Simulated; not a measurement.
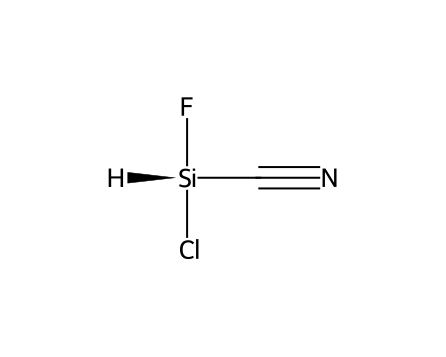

Skeletal drawing of a molecule.

> Give its SMILES.

N#C[Si@@H](F)Cl

> Give the formula, hydrogens included.

CHClFNSi.

> An optimisation with PBE0-D4/def2-TZVP gave a structure of which point group?

C1.

The parts below concern this one geometry. Atoms keep their numbers from picture to picture. The computed structure is the end point of a PBE0-D4/def2-TZVP optimisation.

### Geometry

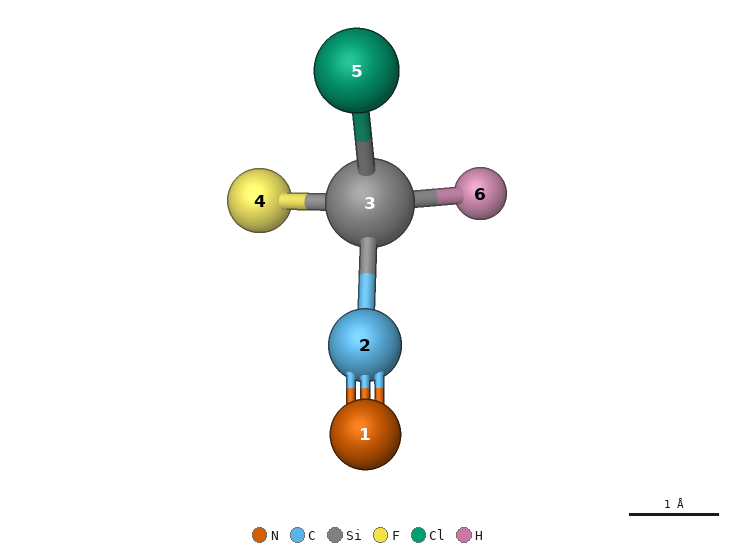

> What is the geometry at Si3?

Si3 has 4 neighbours (C2 at 1.84, F4 at 1.58, Cl5 at 2.02, H6 at 1.47 Å); the arrangement is tetrahedral.

> What is the geometry at C2?

C2 has 2 neighbours (N1 at 1.15, Si3 at 1.84 Å); the arrangement is linear.

### Electronic properties

Method: RKS PBE-D4/def2-TZVPP.

> Give the LUMO energy (Kohn–Sham orbital) at this level.

−2.44 eV.

> Estimate the dipole moment.

2.59 D.

> What is the HOMO energy (Kohn–Sham orbital)?

−8.65 eV.

### Vibrations

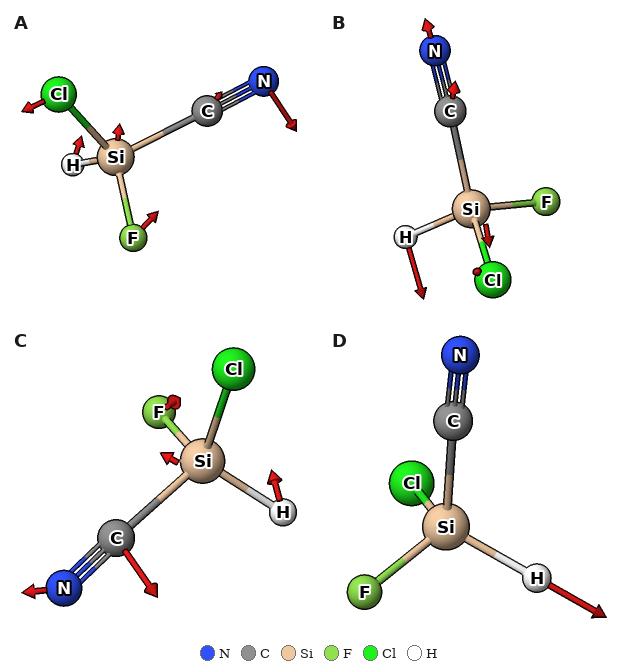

4 normal modes of one molecule or complex, as arrows. Harmonic vibrations computed with RKS PBE0-D4/def2-TZVP at a stationary point of the same level.

> Match the panels to the wavenumbers 118 cm⁻¹, 393 cm⁻¹, 642 cm⁻¹, 2320 cm⁻¹.

A: 118 cm⁻¹
B: 642 cm⁻¹
C: 393 cm⁻¹, C–Si–F bending
D: 2320 cm⁻¹, Si–H stretching

### Charges

The questions are on Mulliken charges. Level of theory: RKS PBE-D4/def2-TZVPP.

> Which atom carries the highest charge (most positive or least negative)?

Si3 (0.64 e).

> And the lowest?

C2 (−0.26 e).

Give the Mulliken charges atom by atom.

```
atom  value (e)
  N1       0.05
  C2      −0.26
 Si3       0.64
  F4      −0.24
 Cl5      −0.15
  H6      −0.04
```

Mulliken values depend strongly on the basis set and can even reverse the polarity of a bond.

Wall times with 6 atoms in the input: PBE-D4/def2-TZVPP single point, 2.1 s; PBE0-D4/def2-TZVP relaxation, 24 s; PBE0-D4/def2-TZVP vibrational analysis, 75 s. They ran on 2 threads (processor not recorded). This isn't a like-for-like benchmark. The program was a development build.
